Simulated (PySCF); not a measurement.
C6H12O2 (SMILES CC(=O)OC(C)(C)C)

```xyz
20

C     2.9634    0.0418   -0.3310
C     1.5898   -0.4713    0.0349
O     1.3945   -1.4950    0.6375
O     0.6560    0.3718   -0.3948
C    -0.7558    0.1332   -0.1549
C    -1.4532    1.3299   -0.8024
C    -1.0343    0.0993    1.3474
C    -1.1903   -1.1688   -0.8263
H     3.5570   -0.7741   -0.7343
H     3.4510    0.4004    0.5733
H     2.8863    0.8521   -1.0486
H    -2.5298    1.2323   -0.6994
H    -1.2006    1.3830   -1.8581
H    -1.1333    2.2518   -0.3242
H    -0.5425   -0.7553    1.8036
H    -2.1040    0.0237    1.5201
H    -0.6656    1.0096    1.8159
H    -0.6882   -2.0158   -0.3674
H    -2.2641   -1.2937   -0.7186
H    -0.9413   -1.1444   -1.8853
```

Geometry: GFN2-xTB.

Level of theory: PBE0/pcSseg-1, SCF density, gas phase, non-relativistic (PySCF 2.14.0).

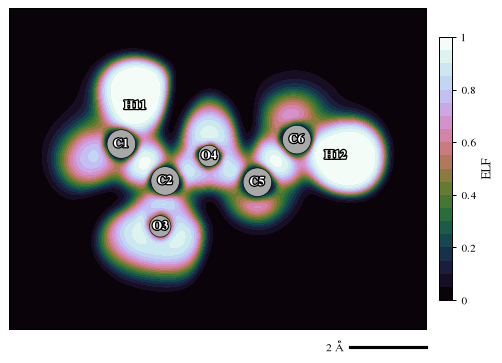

Figure 1. Electron localisation function on the plane of atoms C2, O4 and C5. Grey discs cover the atomic cores.

Q: Describe what can be read from this map.

A:
- The plane passes through C, O and H nuclei.
- C–O (1.20 Å): the ELF peaks at about 0.85 between the atoms; a multiple bond.
- C–C (1.51 Å): the ELF peaks at about 0.95 between the atoms (a covalent bond).
- C–H (1.09 Å): the ELF climbs to about 1 towards the hydrogen, as it does in any bond to H (a covalent bond by its length).
- C–O (1.33 Å): the ELF peaks at about 0.85 between the atoms, as expected for a shared but strongly polarised pair.
- The ELF also peaks beside O3 and O4, away from the bonds: lone-pair regions.

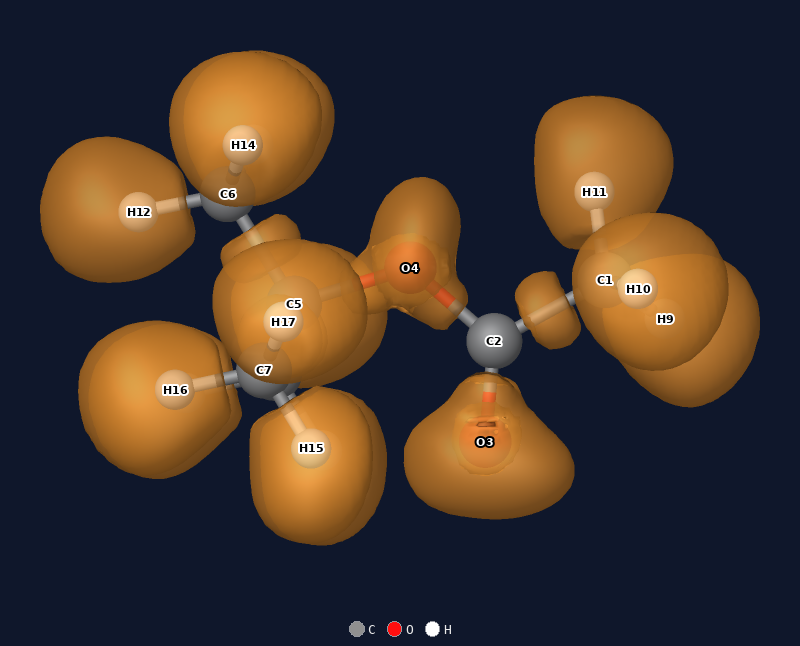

Figure 2. Isosurface of the electron localisation function at 0.75 (orange), seen across its widest extent. Only the valence region is drawn (cores and ρ < 0.01 e/Å³ removed).

Q: Describe the localisation domains.

A: The ELF exceeds this value in four regions between bonded C–C atoms (shared pairs), twelve regions around hydrogen nuclei and two regions on O in which the atom's valence shell and bonds are merged.

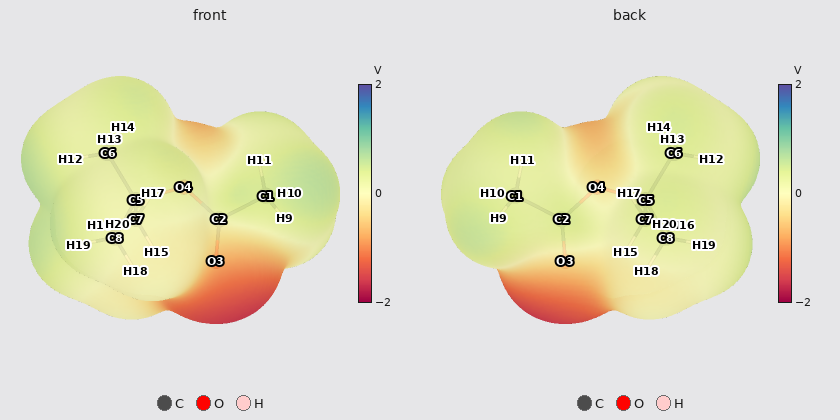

Figure 3. The electrostatic potential painted on the density surface at 0.001 e/bohr³, seen from the front and from behind; the colour scale runs from red (negative) to blue (positive).

Q: Where is the surface potential most negative and most positive?

A: The most negative region (about −1.6 V) lies over O3, the most positive (about +0.6 V) over H10 and H12. O3 is a likely acceptor of a hydrogen bond.

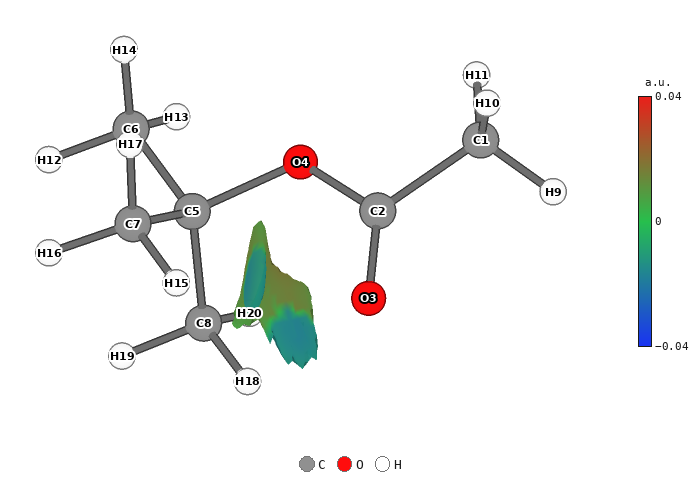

Figure 4. Non-covalent interaction (NCI) plot: the surface where the reduced density gradient is 0.5, for densities under 0.05 a.u., coloured by sign(λ₂)ρ; seen at a tilt.

Q: Identify the weak interactions.

A: Between H18 and C8 on one side and O3 on the other: a weak contact, attractive (blue-green) on one side and crowded (olive to red) on the other.

Run time: the PBE0/pcSseg-1 NMR shielding run behind this (20 atoms in its input) took 33 s (wall time) on one thread of Arm Neoverse V2, with a peak memory of 0.82 GiB. The host was shared with other jobs.
